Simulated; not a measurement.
# Single-point calculation, with input and output: EuMnBi₂ (part 1 of 2)

EuMnBi₂ (8 atoms in the cell), computed with DFT PBE+U, scalar-relativistic, plane waves, PAW, Ueff = 6 eV on Eu f, spin-polarised.

Figures and captions count atoms from 1; the log counts them from 0 in places.

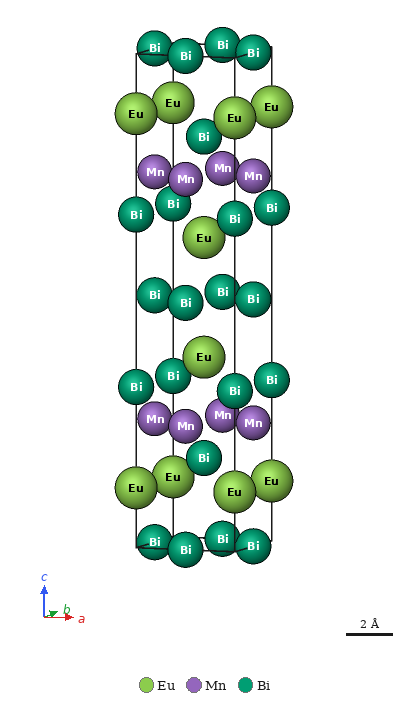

Figure 1. The input geometry (spheres-only view of the cell 2 times as large as that of the calculation, set on its symmetry axes, seen slightly off an axis).

### The input
```yaml
crystal:
  lattice:
    - [-2.3131392705, 2.3131392705, 10.9099709701]
    - [2.3131392705, -2.3131392705, 10.9099709701]
    - [2.3131392705, 2.3131392705, -10.9099709701]
  atoms:
    - { symbol: Eu, position: [0.1211599684, 0.1211599684, 0.0], spin: 7.0 }
    - { symbol: Eu, position: [0.8788400316, 0.8788400316, 0.0], spin: -7.0 }
    - { symbol: Mn, position: [0.75, 0.25, 0.5], spin: 3.5 }
    - { symbol: Mn, position: [0.25, 0.75, 0.5], spin: -3.5 }
    - { symbol: Bi, position: [0.3254162775, 0.3254162775, 0.0] }
    - { symbol: Bi, position: [0.6745837225, 0.6745837225, 0.0] }
    - { symbol: Bi, position: [0.5, 0.0, 0.5] }
    - { symbol: Bi, position: [0.0, 0.5, 0.5] }
basis:
  ecutwfc: 420
  ecutrho_ratio: 4
kpoints:
  mp_grid: { grid: [10, 10, 10] }
hamiltonian:
  xc: pbe
  hubbard: { sites: [{ species: Eu, l: f, u_eff: 6.0 }] }
scf:
  occupations: { method: gaussian, width: 0.05 }
  lower_state_search: "off"
output:
  forces: true
  stress: true
  eigenvalues: true
  populations: true
  hubbard: { sites: [{ species: Eu, l: f }] }
magnetization:
  spin_polarized: true
checkpoint:
  read: start.run
  write: ck
  compress: false
  write_wavefunctions: false
  write_every: 100000
```

Run on 8 threads of Intel Xeon @ 2.50GHz (Skylake/Cascade Lake), 32 GiB of memory available, shared host.

Run as:
```bash
dft run input.yaml --threads 8 --pin off --max-ram 22528MiB --backend cpu --events-out ev --progress --plain --runs-dir out
```

### What the program printed
```
basis.fft_grid_basis auto: the FFT boxes are laid along the combinations [[1, 0, 1], [0, 1, 1], [0, 0, 1]] of the cell's own vectors, 4.626, 4.626 and 11.390 Å long. The dense box has 32×32×80 points. Along the cell's own vectors, as sized, it would have 80×80×80, 6.25 times as many. Of the 4 symmetry operations that the crystal satisfies within crystal.symmetry.tolerance (time reversal apart; of a slab, those that keep its plane) the dense box along the cell's own vectors carries 4, and the one as laid loses 3 of those. basis.fft_grid_basis: typed keeps the cell's own vectors: state it where this run's energies or levels are differenced outside the engine with another run's, or held beside a run that keeps those vectors.
Eu: projections on atomic orbitals take those of the free atom [Kr 4d10] 4f7 5s2 5p6 5d0 6s2, of charge +0.00 (hamiltonian.pseudopotentials.projection_atoms); the dataset's partial waves leave at most 1.0e-3 of an orbital's norm unspanned inside its sphere
Mn: projections on atomic orbitals take those of the free atom [Ne] 3s2 3p6 3d5 4s2, of charge +0.00 (hamiltonian.pseudopotentials.projection_atoms); the dataset's partial waves leave at most 9.0e-7 of an orbital's norm unspanned inside its sphere
Bi: projections on atomic orbitals take those of the free atom [Xe 4f14] 5d10 6s2 6p3, of charge +0.00 (hamiltonian.pseudopotentials.projection_atoms); the dataset's partial waves leave at most 4.7e-5 of an orbital's norm unspanned inside its sphere
Engine: dft, x86_64-unknown-linux-gnu
Pseudopotentials: kind: paw
Pseudopotential: Eu, paw, valence charge 17, recommended cutoff 420 eV (normal), Eu.paw
Pseudopotential: Mn, paw, valence charge 15, recommended cutoff 420 eV (normal), Mn.paw
Pseudopotential: Bi, paw, valence charge 15, recommended cutoff 420 eV (normal), Bi.paw
Functional definition: PBE
  parameter kappa = 0.804
  parameter beta = 0.06672455060314922
  exchange = pbe_x(kappa = kappa, mu = beta*pi^2/3)
  correlation = pbe_c(beta = beta)
Crystal: 8 atoms, lattice volume = 233.500 Å³
Basis set: ecut = 420 eV, 4525 PW (Γ), FFT grids on a1+a3, a2+a3, a3, exchange–correlation on 64×64×160 points (8 copies of the dense FFT grid, shifted against one another)
Bands: 87, of which v1, the nominal top of the filled ones, is band 62 counted from 1 (61 counted from 0)
Symmetry: 4 space group operations
Space group: Imm2 (ITA 44), of the structure as read, at distance tolerance 6.2e-5 Å
Magnetic group: BNS 71.535 (UNI 633), of the structure as read, at distance tolerance 6.2e-5 Å
k-points: 171 of 1000 (time reversal used)
Non-local potential: Eu, projectors of the file, l = 0: 3, l = 1: 2, l = 2: 2, l = 3: 3
Non-local potential: Mn, projectors of the file, l = 0: 3, l = 1: 2, l = 2: 3, l = 3: 1
Non-local potential: Bi, projectors of the file, l = 0: 2, l = 1: 2, l = 2: 2, l = 3: 2
PAW form: soft (Blöchl's): semilocal exchange-correlation on the pseudo side does not see the compensation charge
PAW one-centre angular grid: Eu, 590 points (default); XC on 64 Gauss nodes
PAW one-centre angular grid: Mn, 590 points (default); XC on 64 Gauss nodes
PAW one-centre angular grid: Bi, 590 points (default); XC on 64 Gauss nodes
Initial density: read from a saved state, or passed on in memory by an earlier SCF of this step, an earlier step, the calling program or the single point that the run made first
Stability of the state it starts from, as read at its close in the collinear treatment: not read negative (Ritz values of 1 − χ₀K, real part plus size of imaginary part, from 1.2 to 4.3, by its mixing steps under the symmetry group of the SCF that read it); its run was given moments
Starting moments: Σ|m| = 21 μB on 4 of 8 sites; this step starts from the density that it was given
Initial wavefunctions: pseudopotential atomic-orbital guess
Functional: x = pbe(κ = 0.804, μ = 0.2195149727645171), c = pbe(β = 0.06672455060314922)
iter 1 solved again at ethr=1.16e-5 eV; its pass at ethr=3.10e-3 eV (dr2=1.44e-2 eV) is discarded
SCF iter   1: F=—  HF=-74919.154664 eV  |F-HF|=—  |Δ(HF+E_count)|=         —  Δρ=6.91e-4 (↑6.91e-4 ↓6.91e-4)  dr2=1.44e-2  dr2_m=4.90e-5  M=-0.000 μB ∫|m|=22.840 μB  β_m=0.30  ethr=1.16e-5  ⟨swp⟩=4.2  Hψ=179213  notcnv=0
preconditioner: auto → Kerker (q_TF=auto, 2.455 Å⁻¹)  [metal: Δε(μ)=0.026 eV  Ē_g=16.306 eV  σ=0.050 eV  W_gap=0.28  n_scr=60 (ndim 8)  ℏωp=24.8 eV  f_vac=0.000  D(μ)=0.81/eV (n_scr^D=2)]
spin=Collinear: Kerker preconditioning applied to the charge; magnetization (m = ρ↑ − ρ↓) channel mixes plain (no charge-response kernel on spin).
SCF iter   2: F=—  HF=-74919.153273 eV  |F-HF|=—  |Δ(HF+E_count)|=   1.39e-3  Δρ=5.62e-4 (↑5.62e-4 ↓5.62e-4)  dr2=1.02e-2  dr2_m=3.26e-5  M=-0.000 μB ∫|m|=22.841 μB  β_m=0.48  ethr=1.16e-5  ⟨swp⟩=1.0  Hψ=29754  notcnv=0
SCF iter   3: F=—  HF=-74919.150389 eV  |F-HF|=—  |Δ(HF+E_count)|=   2.88e-3  Δρ=2.06e-4 (↑2.06e-4 ↓2.06e-4)  dr2=1.97e-3  dr2_m=2.58e-6  M=0.000 μB ∫|m|=22.843 μB  β_m=0.56  ethr=8.26e-6  ⟨swp⟩=2.0  Hψ=37485  notcnv=0
SCF iter   4: F=—  HF=-74919.150044 eV  |F-HF|=—  |Δ(HF+E_count)|=   3.44e-4  Δρ=1.33e-4 (↑1.33e-4 ↓1.32e-4)  dr2=3.48e-4  dr2_m=1.35e-6  M=-0.000 μB ∫|m|=22.849 μB  β_m=0.74  ethr=1.59e-6  ⟨swp⟩=2.0  Hψ=37477  notcnv=0
SCF iter   5: F=—  HF=-74919.150034 eV  |F-HF|=—  |Δ(HF+E_count)|=   9.99e-6  Δρ=1.05e-4 (↑1.05e-4 ↓1.05e-4)  dr2=2.63e-4  dr2_m=6.82e-7  M=0.000 μB ∫|m|=22.847 μB  β_m=0.67  ethr=2.81e-7  ⟨swp⟩=2.0  Hψ=37381  notcnv=0
SCF iter   6: F=—  HF=-74919.150018 eV  |F-HF|=—  |Δ(HF+E_count)|=   1.67e-5  Δρ=3.36e-5 (↑3.36e-5 ↓3.18e-5)  dr2=1.86e-5  dr2_m=1.03e-6  M=-0.000 μB ∫|m|=22.849 μB  β_m=0.56  ethr=2.12e-7  ⟨swp⟩=1.4  Hψ=29951  notcnv=0
SCF iter   7: F=—  HF=-74919.150153 eV  |F-HF|=—  |Δ(HF+E_count)|=   1.36e-4  Δρ=1.68e-5 (↑1.45e-5 ↓1.68e-5)  dr2=6.28e-6  dr2_m=7.46e-8  M=0.000 μB ∫|m|=22.850 μB  β_m=0.76  ethr=1.50e-8  ⟨swp⟩=2.0  Hψ=46130  notcnv=0
SCF iter   8: F=—  HF=-74919.150154 eV  |F-HF|=—  |Δ(HF+E_count)|=   4.04e-7  Δρ=2.86e-5 (↑2.86e-5 ↓2.64e-5)  dr2=8.48e-6  dr2_m=3.76e-8  M=-0.000 μB ∫|m|=22.850 μB  β_m=0.55  ethr=5.06e-9  ⟨swp⟩=2.0  Hψ=41598  notcnv=0
SCF iter   9: F=—  HF=-74919.150153 eV  |F-HF|=—  |Δ(HF+E_count)|=   7.39e-7  Δρ=6.42e-6 (↑5.40e-6 ↓6.42e-6)  dr2=6.46e-7  dr2_m=3.67e-9  M=0.000 μB ∫|m|=22.850 μB  β_m=0.64  ethr=5.06e-9  ⟨swp⟩=2.0  Hψ=34262  notcnv=0
SCF iter  10: F=-74919.150153 eV  HF=-74919.150153 eV  |F-HF|=1.05e-8  |Δ(HF+E_count)|=   2.79e-8  Δρ=2.27e-6 (↑2.09e-6 ↓2.27e-6)  dr2=8.21e-8  dr2_m=4.74e-10  M=0.000 μB ∫|m|=22.850 μB  ethr=8.06e-11  ⟨swp⟩=6.4  Hψ=133479  notcnv=0
SCF 1 converged in 10 iterations: F = -74919.150153 eV  dr2 = 8.21e-8
  greatest PAW one-centre occupation: 1.002 electrons in one spin orbital (limit 2), on the Mn atom at site 2 (counted from 0), in its partial waves of l = 1
```

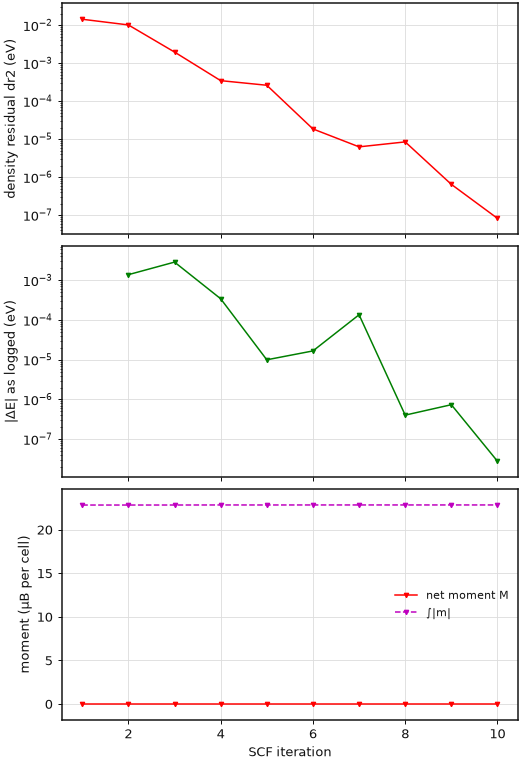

Figure 2. Convergence of the self-consistent field: density residual dr2, size of the energy change and magnetic moment against the SCF iteration. The residual falls almost steadily, with no more than small rises. The net moment stays at 0.0 μB per cell.

```
SCF converged after 10 iterations
Magnetization: 0.0000 μB (62.0000 up, 62.0000 down)
Absolute magnetization: 22.8519 μB (∫|ρ↑−ρ↓|, with the PAW one-centre terms)
Spin contamination: 11.3739 ħ² per cell (⟨S²⟩ above its minimum at these occupations)
Per-site moments (μB) at R_I (Å): [(6.986385445682666, 1.4325151945333812), (-6.986386109395702, 1.4325151945333816), (3.8839682776775497, 1.1709873754661135), (-3.883959960196772, 1.1709873754661135), (0.010034406084271018, 1.1709873754661135), (-0.01003754344368854, 1.1709873754661135), (-4.2499210269918943e-7, 1.3494000827995494), (-4.4595846145801685e-7, 1.3494000827995494)]
Free energy (F): -74919.150153 eV
Harris-Foulkes:  -74919.150153 eV  (|F-HF|=1.05e-8)
Internal energy: -74919.149096 eV  (E = F + TS)
E sigma→0 (E₀):  -74919.149624 eV
Entropy (-TS):   -0.001057 eV (-0.132 meV/atom)
Fermi energy:    11.010034 eV
--- Per-component energies (eV) ---
  E_band       = -975.397011
  E_kinetic    = 2514.844213
  E_local      = -15570.522481  (includes V_loc(G=0)·N_el)
  E_nonlocal   = 3694.989078
  E_hartree    = 5953.650115
  E_xc         = -1179.111986
  E_vxc        = -1264.224239  (∫ρ·V_xc dr)
  E_hubbard    = 0.193985  (on-site DFT+U / exact-exchange correction)
  E_vhub       = -41.526400  (the Hubbard potential's part of the band-sum identity)
  E_paw        = -58050.115346  (= ΣΔE_a)
  E_vpaw       = -2216.245371  (= ΣTr[D̂ρ^β])
  E_aug_tail   = -0.001770  (compensation charges beyond the density's cutoff)
  E_ewald      = -12283.074903
  E_smearing   = -0.001057  (= −TS)
  E_closure    = 0.000000  (closes the sum)
  Σ components = -74919.150153   (vs F -74919.150153, Δ=0.00e0)
--- Forces (eV/Å), atoms counted from 1 ---
  atom   1  Eu    -0.00000000     0.00000000    -0.01438607
  atom   2  Eu     0.00000000     0.00000000     0.01438738
  atom   3  Mn     0.00000000     0.00000000     0.02291783
  atom   4  Mn    -0.00000000     0.00000000    -0.02291916
  atom   5  Bi    -0.00000000     0.00000000    -0.02794038
  atom   6  Bi     0.00000000     0.00000000     0.02794075
  atom   7  Bi     0.00000000     0.00000000    -0.00000014
  atom   8  Bi     0.00000000     0.00000000     0.00000038
  max |Σ_I F_I| component: 5.70e-7 eV/Å
--- Stress (GPa, compression-positive) ---
       -0.744719       0.000000      -0.000000
        0.000000      -0.574870       0.000000
       -0.000000       0.000000       0.549216
  P = ⅓ Tr σ = -0.2568 GPa (-2.568 kbar)
--- Band table (eV; the first three rows and the last of 342) ---
```
